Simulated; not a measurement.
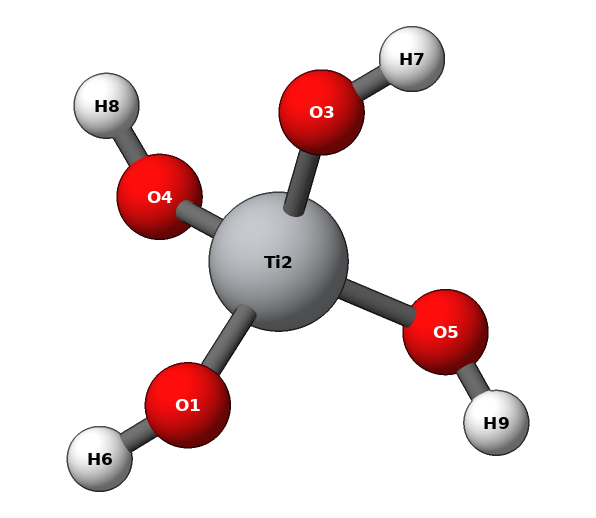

The questions are on Mulliken charges. Charge 0, singlet. The computed structure is the end point of a PBE0-D4/def2-TZVP optimisation. Level of theory: RKS B3LYP-D4/def2-TZVPP.

List the Mulliken charges.

```tsv
atom	value (e)
O1	−0.48
Ti2	1.16
O3	−0.48
O4	−0.48
O5	−0.48
H6	0.19
H7	0.19
H8	0.19
H9	0.19
```

Mulliken values depend strongly on the basis set and can even reverse the polarity of a bond.

The B3LYP-D4/def2-TZVPP single point behind this (9 atoms in its input) took 4.4 s of wall time on 4 threads of Arm Neoverse V2. The host was shared with other jobs. The program was a development build.
